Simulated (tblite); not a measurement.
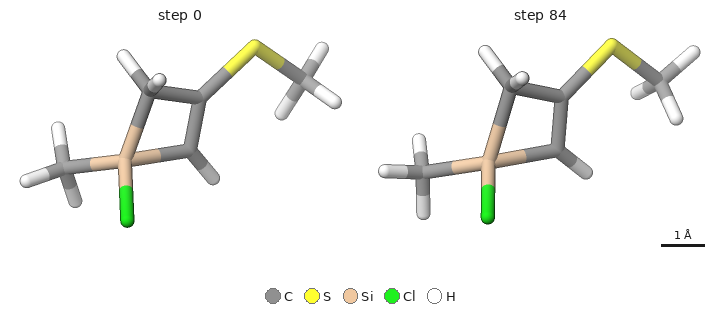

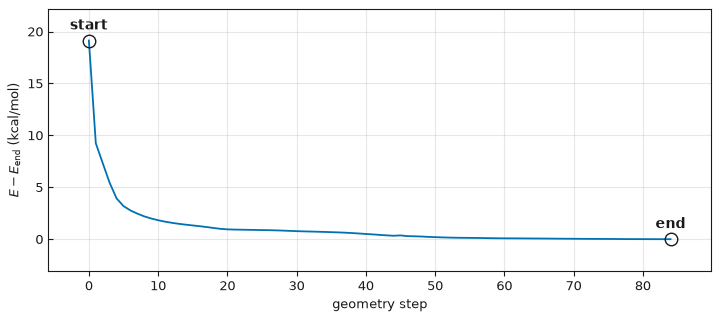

First and last geometry of a relaxation of C₅H₉ClSSi, with the history of the run. The picture is a stick view, seen from a free direction.

The calculation used GFN2-xTB geometry optimisation, gas phase (tblite 0.8.0). 

> What do the curves and the structures tell?

It converged. The largest move after the best rigid fit is that of an H atom, 0.59 Å. By element the largest moves are H 0.59 Å, C 0.19 Å, Si 0.14 Å, Cl 0.11 Å, S 0.08 Å. Near-neighbour distances that change, for instance: C–Si 1.800 → 1.932 Å, C–S 1.816 → 1.736 Å, C–Si 1.813 → 1.883 Å, Cl–Si 2.092 → 2.030 Å. Bond angles that change, for instance: C–C–C 97.8° → 106.3°, C–Si–C 111.0° → 118.9°, Si–C–H 131.2° → 138.5°. Among other motions, torsion angles change about C–S by about 35°. The energy falls by 19.1 kcal/mol in 84 geometry steps. The run took 1.4 s on 1 thread of Arm Neoverse N1, on a shared host.

| step | E − E(0), kcal/mol |
| --- | --- |
| 0 | 0.00 |
| 1 | -9.90 |
| 2 | -11.81 |
| 3 | -13.71 |
| 4 | -15.21 |
| 5 | -15.95 |
| 6 | -16.37 |
| 7 | -16.67 |
| 8 | -16.94 |
| 9 | -17.14 |
| 10 | -17.31 |
| 14 | -17.74 |
| 18 | -18.06 |
| 22 | -18.22 |
| 26 | -18.27 |
| 29 | -18.34 |
| 33 | -18.42 |
| 37 | -18.51 |
| 41 | -18.68 |
| 45 | -18.77 |
| 49 | -18.91 |
| 53 | -18.99 |
| 57 | -19.03 |
| 61 | -19.05 |
| 65 | -19.07 |
| 68 | -19.09 |
| 72 | -19.11 |
| 76 | -19.12 |
| 80 | -19.13 |
| 84 | -19.14 |
